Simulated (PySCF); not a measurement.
C$_{3}$GaN$_{3}$O$_{3}$ (SMILES O=C=[N][Ga]([N]=C=O)[N]=C=O)

The calculation's input:

```
{"job": {"kind": "uv", "xc": "PBE0", "basis": "def2-SVPD", "ip": false, "nstates": 15}, "charge": 0, "multiplicity": 1}
Ga    -0.025616    -0.014589    -0.023952
N      1.764128     0.006125    -0.046837
C      2.963249    -0.021896    -0.050978
O      4.129129    -0.043773    -0.055814
N     -0.929844     1.529746    -0.038314
C     -1.425931     2.621828    -0.019347
O     -1.918005     3.678889    -0.003882
N     -0.906304    -1.572026     0.000992
C     -1.482879    -2.620502     0.083750
O     -2.043277    -3.640543     0.158803
```

Launched as:

```sh
OMP_NUM_THREADS=1 python probes_run.py task.json out
```

Geometry: PBE0-D3(BJ)/def2-SVP.

The calculation used PBE0/def2-SVPD, SCF density, gas phase (PySCF 2.14.0).

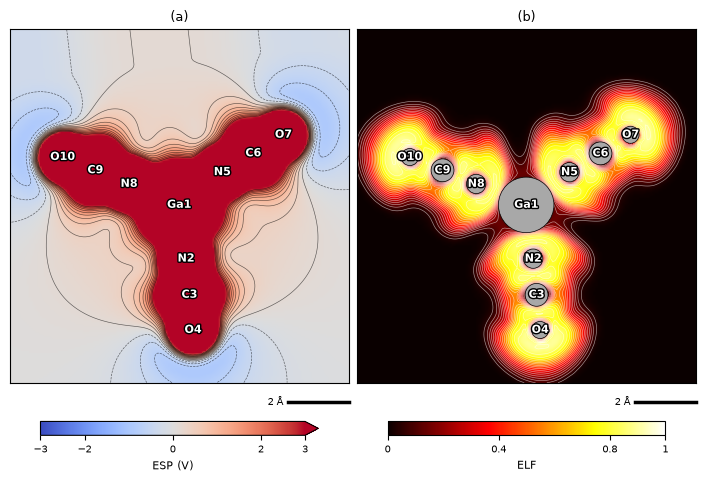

Figure 1. (a) molecular electrostatic potential; (b) electron localisation function on the molecular plane. Grey discs cover the atomic cores in the ELF map.

Q: Describe what can be read from this map.

A: The plane passes through Ga, N, C and O nuclei.
C–O (1.17 Å): the ELF peaks at about 0.85 between the atoms (a short, multiple covalent bond).
C–N (1.20 Å): the ELF peaks at about 0.85 between the atoms; a short, multiple covalent bond.
Ga–N (1.79 Å): the ELF peaks at about 0.85 in the valence shell of N, 0.6 Å from its nucleus, and is about 0.30 at the midpoint.
The ELF also peaks beside O4, O10 and O7, away from the bonds: lone-pair regions.
In this plane, outside the dense part of the molecule, the potential is most negative (−0.9 V) near O4.

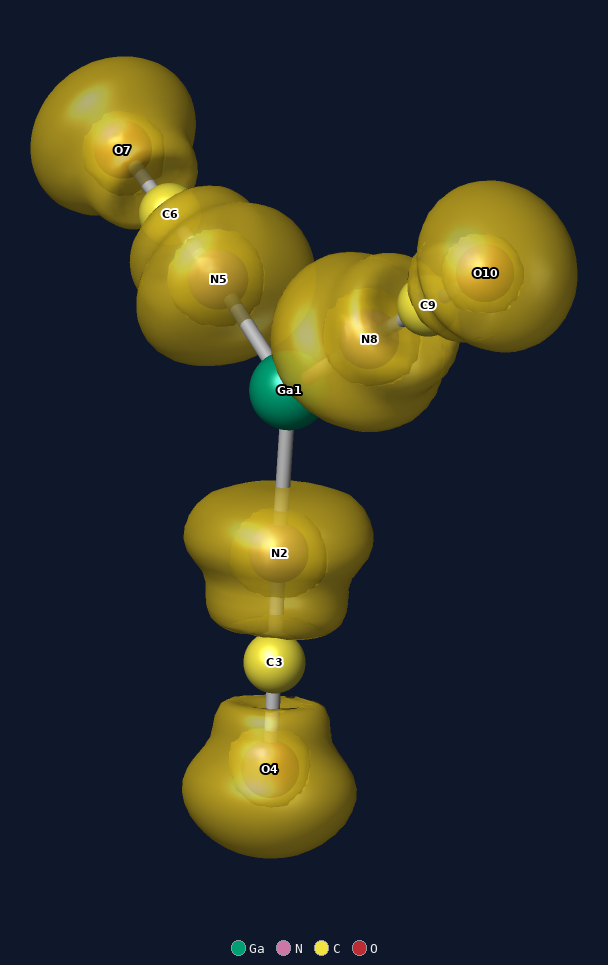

Figure 2. Isosurface of the ELF at 0.75 (yellow), seen at an oblique angle. Only the valence region is drawn (cores and ρ < 0.01 e/Å³ removed).

Q: Identify the bonds, lone pairs and shells in this picture.

A: At this value the surface marks out three regions on N in which the atom's valence shell and bonds are merged and three regions on O in which the atom's valence shell and bonds are merged.

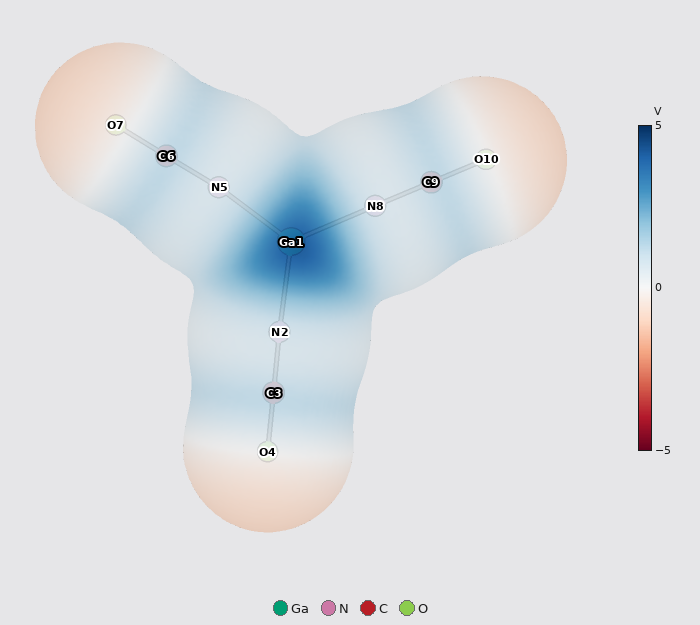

Figure 3. The molecular electrostatic potential painted on the density surface at 0.002 e/bohr³, seen across its widest extent; the colour scale runs from red (negative) to blue (positive).

Q: Where is the surface potential most negative and most positive?

A: The most negative region (about −0.9 V) lies over O4, O7 and O10, the most positive (about +4.0 V) over Ga1.

Run time: the TDDFT PBE0/def2-SVPD run behind this (10 atoms in its input) took 66 s on one thread of Arm Neoverse V2, with a peak memory of 0.96 GiB. The host was shared with other jobs, which can slow a run.
